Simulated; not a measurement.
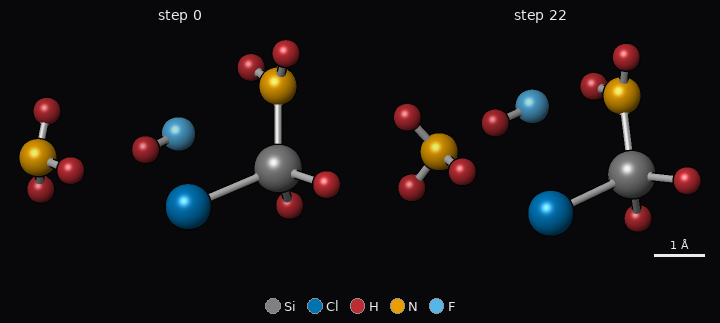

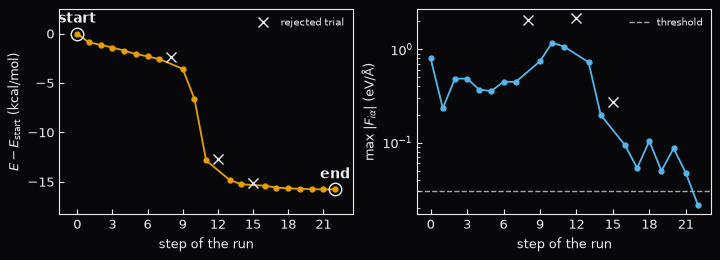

First and last geometry of a relaxation of SiN₂H₈ClF, with the history of the run. A ball-and-stick model, seen at a tilt.

The run was meant to prepare an end point of a later path (reaction) calculation, from a guessed geometry; whether the relaxed structure still is that end point isn't judged here.

Theory: RKS BHLYP-D4/def2-SVP.

Input
```yaml
crystal:
  periodic: [false, false, false]
  atoms:
    - { symbol: Si, position_ang: [-1.49788, -0.351499, -1.295336] }
    - { symbol: Cl, position_ang: [0.171635, -1.599042, -0.885218] }
    - { symbol: H, position_ang: [-1.990405, -0.85392, -2.592438] }
    - { symbol: H, position_ang: [-2.436651, -0.609528, -0.19919] }
    - { symbol: "N", position_ang: [-1.134676, 1.296706, -1.419431] }
    - { symbol: H, position_ang: [0.262087, 0.108629, 1.248854] }
    - { symbol: F, position_ang: [-0.442779, 0.678274, 1.299039] }
    - { symbol: H, position_ang: [2.068752, -0.99856, 0.835532] }
    - { symbol: "N", position_ang: [2.410374, -0.617135, 1.710596] }
    - { symbol: H, position_ang: [-0.878773, 1.814613, -0.595256] }
    - { symbol: H, position_ang: [-0.770458, 1.693357, -2.268981] }
    - { symbol: H, position_ang: [2.390236, 0.390959, 1.683476] }
    - { symbol: H, position_ang: [1.848437, -0.952852, 2.478252] }
basis:
  gaussian: { orbitals: def2-SVP }
hamiltonian:
  xc: { name: BHLYP }
  dispersion: d4
relax:
  f_tol: 0.03
  max_steps: 50
output:
  orbitals: {}
```

Run as
```bash
dft run input.yaml --threads 2 --pin off --max-ram 3072MiB --backend cpu --events-out ev --progress --plain --runs-dir out
```

> What do the curves and the structures tell?

It converged. Over 19 accepted moves (22 points after the start) the energy falls by 15.8 kcal/mol. Largest force component: 0.8 eV/Å at the start, 0.021 eV/Å at the end. The line search rejected the trial steps at points 8, 12, 15 of the run, counted from 0. The atom that moves furthest after the best rigid fit is N9 (0.87 Å). Largest moves by element: N 0.87 Å, H 0.72 Å, F 0.70 Å, Cl 0.50 Å, Si 0.24 Å. Among the contacts that change: H6–F7 0.908 → 0.962 Å, N5–H10 1.006 → 1.014 Å, Si1–N5 1.692 → 1.687 Å, Si1–Cl2 2.124 → 2.120 Å. Among the angles between lasting bonds that change: H8–N9–H13 110.1° → 107.3°, H8–N9–H12 110.2° → 107.5°. Cost: 50 s on 2 threads of Intel(R) Xeon(R) 6975P-C (Granite Rapids), on a shared host, peak memory 0.3 GiB.
